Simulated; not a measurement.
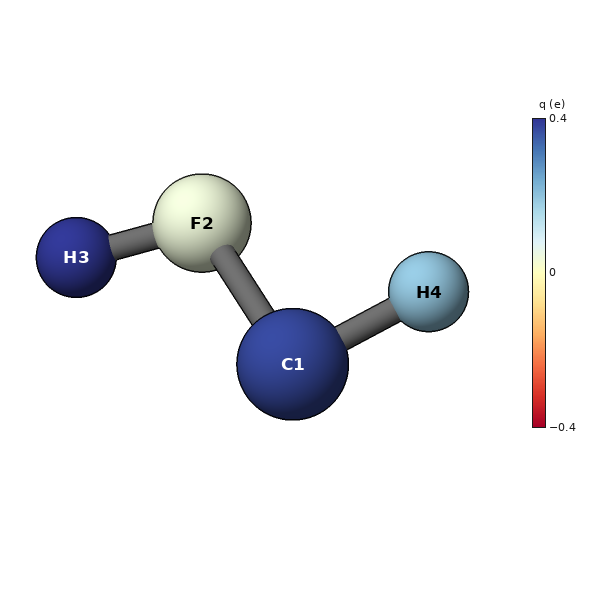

Atoms are coloured by their Mulliken charges. Charge +1, singlet. The computed structure is the end point of a PBE-D4/def2-SVP optimisation. No frequency run is at hand to confirm it as a minimum. Properties computed with RKS PBE-D4/def2-SVP.

Which atom carries the highest charge (most positive or least negative)?

H3 (0.39 e).

And the lowest?

F2 (0.04 e).

List the Mulliken charges.

```
atom  value (e)
  C1       0.37
  F2       0.04
  H3       0.39
  H4       0.19
```

Mulliken values depend strongly on the basis set and can even reverse the polarity of a bond.

Time and hardware: the run behind this (4 atoms in its input) took 2.7 s on 2 threads of Arm Neoverse V2. The host was shared with other jobs. The program was a development build.
